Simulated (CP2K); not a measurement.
# C3H8O2 (SMILES COCOC): PBE/cc-pVDZ

Aim: the energy change on altering one bond length of C3H8O2 at PBE/cc-pVDZ, from 2 runs. 

The calculation is run with CP2K 2026.2.

1 further run of the same task is left out (it didn't finish).

### 1 The system as given

C3H8O2 has 13 atoms, charge 0, and is taken as a singlet. SMILES: `COCOC`. The shape is that of a PBE0-D4/def2-TZVP optimisation. This is one conformer, not always the lowest.

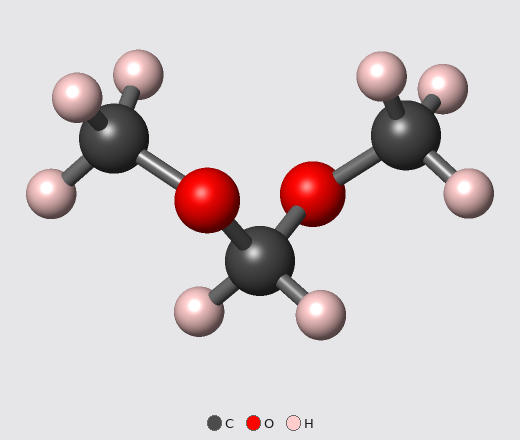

The structure, seen from a chosen angle (carbon dark grey, oxygen red, hydrogen pink).

### 2 A single-point energy at PBE/cc-pVDZ

Contents of gas.inp:

```
&FORCE_EVAL
    METHOD Quickstep
    &DFT
        BASIS_SET_FILE_NAME ./cc_pvdz.basis
        POTENTIAL_FILE_NAME POTENTIAL
        CHARGE 0
        MULTIPLICITY 1
        &QS
            METHOD GAPW
            EPS_DEFAULT 1.0E-10
        &END
        &MGRID
            CUTOFF 280
            REL_CUTOFF 50
            NGRIDS 4
        &END
        &POISSON
            PERIODIC NONE
            POISSON_SOLVER MULTIPOLE
        &END
        &SCF
            SCF_GUESS ATOMIC
            EPS_SCF 1.0E-06
            MAX_SCF 50
            &OT ON
                MINIMIZER CG
                PRECONDITIONER FULL_ALL
            &END
            &OUTER_SCF
                EPS_SCF 1.0E-06
                MAX_SCF 8
            &END
        &END
        &XC
            &XC_FUNCTIONAL
                &GGA_X_PBE
                &END
                &GGA_C_PBE
                &END
            &END
        &END
        &PRINT
            &MOMENTS
                PERIODIC F
                REFERENCE COM
                MAX_MOMENT 1
            &END
            &MO_CUBES
                NLUMO 5
                NHOMO -1
                WRITE_CUBE F
            &END
            &LOWDIN ON
            &END
            &HIRSHFELD OFF
            &END
            &MO_MOLDEN ON
                NDIGITS 8
                NLUMO 5
            &END
        &END
    &END
    &SUBSYS
        &CELL
            ABC [angstrom] 10.6 10.7 11.5
            PERIODIC NONE
        &END
        &COORD
            C     -1.024400    -0.789300     1.349800
            O      0.262200    -0.255300     1.139700
            C      0.811400    -0.614800    -0.087400
            O      0.154100    -0.062300    -1.182600
            C      0.296400     1.336700    -1.267600
            H     -1.339600    -0.485400     2.347600
            H     -1.007500    -1.886200     1.298200
            H     -1.743500    -0.416400     0.613700
            H      0.761800    -1.701400    -0.234500
            H      1.856200    -0.280600    -0.049300
            H     -0.214200     1.657300    -2.175200
            H      1.355300     1.620400    -1.333200
            H     -0.147600     1.842600    -0.404500
        &END
        &TOPOLOGY
            &CENTER_COORDINATES
            &END
        &END
        &KIND C
            BASIS_SET cc-pVDZ
            POTENTIAL ALL
            LEBEDEV_GRID 194
            RADIAL_GRID 100
        &END
        &KIND O
            BASIS_SET cc-pVDZ
            POTENTIAL ALL
            LEBEDEV_GRID 194
            RADIAL_GRID 100
        &END
        &KIND H
            BASIS_SET cc-pVDZ
            POTENTIAL ALL
            LEBEDEV_GRID 194
            RADIAL_GRID 100
        &END
    &END
&END

&GLOBAL
    PROJECT_NAME gas
    RUN_TYPE ENERGY
    PRINT_LEVEL MEDIUM
&END
```

Started as:

```
$ OMP_NUM_THREADS=1 cp2k.psmp -i gas.inp -o gas.out
```

The log of the run:

```text
CP2K| version string:                                       CP2K version 2026.2
[...]
 GLOBAL| Method name                                                        CP2K
[...]
 GLOBAL| Run type                                                         ENERGY
[...]
 DFT| Spin restricted Kohn-Sham (RKS) calculation                            RKS
 DFT| Multiplicity                                                             1
[...]
 DFT| Charge                                                                   0
[...]
 FUNCTIONAL| GGA_X_PBE:
[...]
 FUNCTIONAL| GGA_C_PBE:
[...]
 QS| Method:                                                                GAPW
[...]
 QS| Density cutoff [a.u.]:                                                140.0
[...]
 QS| Relative density cutoff [a.u.]:                                        25.0
[...]
                             - Atoms:                                         13
[...]
                             - Spherical basis functions:                    110
[...]
 Number of electrons:                                                         42
[...]
     1 OT CG       0.15E+00    1.2     0.22722835      -256.4518550356 -2.56E+02
[...]
    23 OT CG       0.25E+00    1.2     0.00000094      -269.2297583051 -7.67E-10
  *** SCF run converged in    23 steps ***
[...]
  Overlap energy of the core charge distribution:               0.00000623820451
  Self energy of the core charge distribution:               -244.44227198384587
  Core Hamiltonian energy:                                    -30.56723786925744
  Hartree energy:                                              81.91284845662982
  Exchange-correlation energy:                                -15.74482446193647
[...]
                     Mulliken Population Analysis
 #  Atom  Element  Kind  Atomic population                           Net charge
       1     C        1          5.920720                              0.079280
       2     O        2          8.270632                             -0.270632
       3     C        1          5.767009                              0.232991
       4     O        2          8.270664                             -0.270664
       5     C        1          5.920633                              0.079367
       6     H        3          0.966896                              0.033104
       7     H        3          0.985887                              0.014113
       8     H        3          0.976061                              0.023939
       9     H        3          0.996182                              0.003818
      10     H        3          0.996245                              0.003755
      11     H        3          0.967041                              0.032959
      12     H        3          0.986007                              0.013993
[...]
  Dipole moment [Debye]
    X= -0.1878917E+00 Y=  0.1396849E+00 Z=  0.2194567E-01  Total=      0.2351526
[...]
 HOMO - LUMO gap [eV] :    7.125730
 ENERGY| Total FORCE_EVAL ( QS ) energy [hartree]           -269.229758305055725
[...]
```

Wall time 47 s (1 thread of Arm Neoverse V1, shared host); peak memory 0.66 GiB.

### 3 The distorted shape, same level

Contents of molecule.xyz:

```xyz
13

C     -2.278119    -1.190327     1.304081
O     -0.991519    -0.656327     1.093981
C     -0.442319    -1.015827    -0.133119
O     -1.099619    -0.463327    -1.228319
C     -0.957319     0.935673    -1.313319
H     -2.593319    -0.886427     2.301881
H     -2.261219    -2.287227     1.252481
H     -2.997219    -0.817427     0.567981
H     -0.491919    -2.102427    -0.280219
H      1.856200    -0.280600    -0.049300
H     -1.467919     1.256273    -2.220919
H      0.101581     1.219373    -1.378919
H     -1.401319     1.441573    -0.450219
```

Contents of gas.inp:

```
&GLOBAL
    PROJECT_NAME gas
    RUN_TYPE ENERGY
    PRINT_LEVEL MEDIUM
&END

&FORCE_EVAL
    METHOD QS
    &DFT
        BASIS_SET_FILE_NAME ./cc_pvdz.basis
        POTENTIAL_FILE_NAME POTENTIAL
        # Quickstep
        &QS
            METHOD GAPW
            EPS_DEFAULT 1.0E-10
        &END
        # real-space grids
        &MGRID
            CUTOFF 280
            REL_CUTOFF 50
            NGRIDS 4
        &END
        &POISSON
            PERIODIC NONE
            POISSON_SOLVER MULTIPOLE
        &END
        # self-consistent field
        &SCF
            SCF_GUESS ATOMIC
            EPS_SCF 1.0E-07
            MAX_SCF 40
            &OT
                MINIMIZER CG
                PRECONDITIONER FULL_SINGLE_INVERSE
            &END
            &OUTER_SCF
                EPS_SCF 1.0E-07
                MAX_SCF 10
            &END
        &END
        &XC
            &XC_FUNCTIONAL
                &GGA_X_PBE
                &END
                &GGA_C_PBE
                &END
            &END
        &END
        # extra output
        &PRINT
            &MOMENTS
                PERIODIC F
                REFERENCE COM
                MAX_MOMENT 1
            &END
            &MO_CUBES
                NLUMO 3
                NHOMO -1
                WRITE_CUBE F
            &END
            &LOWDIN ON
            &END
            &HIRSHFELD OFF
            &END
        &END
    &END
    &SUBSYS
        # box in angstrom
        &CELL
            ABC 11.9 10.7 11.5
            PERIODIC NONE
        &END
        &TOPOLOGY
            COORD_FILE_NAME molecule.xyz
            COORD_FILE_FORMAT XYZ
            &CENTER_COORDINATES
            &END
        &END
        &KIND C
            BASIS_SET cc-pVDZ
            POTENTIAL ALL
            LEBEDEV_GRID 194
            RADIAL_GRID 100
        &END
        &KIND O
            BASIS_SET cc-pVDZ
            POTENTIAL ALL
            LEBEDEV_GRID 194
            RADIAL_GRID 100
        &END
        &KIND H
            BASIS_SET cc-pVDZ
            POTENTIAL ALL
            LEBEDEV_GRID 194
            RADIAL_GRID 100
        &END
    &END
&END
```

Started as:

```
$ OMP_NUM_THREADS=1 cp2k.psmp gas.inp > gas.out
```

The log of the run, shortened:

```text
CP2K| version string:                                       CP2K version 2026.2
[...]
 GLOBAL| Method name                                                        CP2K
[...]
 GLOBAL| Run type                                                         ENERGY
[...]
 DFT| Spin restricted Kohn-Sham (RKS) calculation                            RKS
 DFT| Multiplicity                                                             1
[...]
 DFT| Charge                                                                   0
[...]
 FUNCTIONAL| GGA_X_PBE:
[...]
 FUNCTIONAL| GGA_C_PBE:
[...]
 QS| Method:                                                                GAPW
[...]
 QS| Density cutoff [a.u.]:                                                140.0
[...]
 QS| Relative density cutoff [a.u.]:                                        25.0
[...]
                             - Atoms:                                         13
[...]
                             - Spherical basis functions:                    110
[...]
 Number of electrons:                                                         42
[...]
     1 OT CG       0.80E-01    1.3     0.40452952      -253.6607521124 -2.54E+02
[...]
    32 OT CG       0.28E-02    1.3     0.00000005      -269.0860103133 -2.84E-13
  *** SCF run converged in    32 steps ***
[...]
  Overlap energy of the core charge distribution:               0.00000551773286
  Self energy of the core charge distribution:               -244.44227198384587
  Core Hamiltonian energy:                                    -31.01454772264617
  Hartree energy:                                              82.31570730193415
  Exchange-correlation energy:                                -15.53225051176460
[...]
                     Mulliken Population Analysis
 #  Atom  Element  Kind  Atomic population                           Net charge
       1     C        1          5.929036                              0.070964
       2     O        2          8.228453                             -0.228453
       3     C        1          5.834328                              0.165672
       4     O        2          8.204511                             -0.204511
       5     C        1          5.911201                              0.088799
[...]
  Dipole moment [Debye]
    X= -0.2795521E+01 Y= -0.6762197E-02 Z= -0.1623942E+00  Total=      2.8002423
[...]
 HOMO - LUMO gap [eV] :    2.268008
 ENERGY| Total FORCE_EVAL ( QS ) energy [hartree]           -269.086010313329609
[...]
```

Wall time 3.8 min (1 thread of Arm Neoverse V1, shared host); peak memory 0.72 GiB.

### 4 Results

At PBE/cc-pVDZ:

```
                                                          quantity          value
                                         first shape: total energy  -269.22976 Eh
                                        first shape: dipole moment         0.24 D
                                          first shape: HOMO energy       -5.90 eV
                                          first shape: LUMO energy        1.23 eV
                                        first shape: HOMO–LUMO gap        7.13 eV
                                     distorted shape: total energy  -269.08601 Eh
                                    distorted shape: dipole moment         2.80 D
                                      distorted shape: HOMO energy       -5.54 eV
                                      distorted shape: LUMO energy       -3.27 eV
                                    distorted shape: HOMO–LUMO gap        2.27 eV
energy change with the C3–H10 bond stretched from 1.098 to 2.415 Å       3.912 eV
```

**Reading.** One bond (distorted shape) is far stretched, which a spin-restricted single reference describes badly; a broken-symmetry solution may lie lower. With the C3–H10 bond stretched from 1.098 to 2.415 Å the energy rises by 3.91 eV (377 kJ/mol). The first shape isn't relaxed at this level, so the change isn't measured from a minimum. A restricted reference can't describe the breaking bond well at this length.
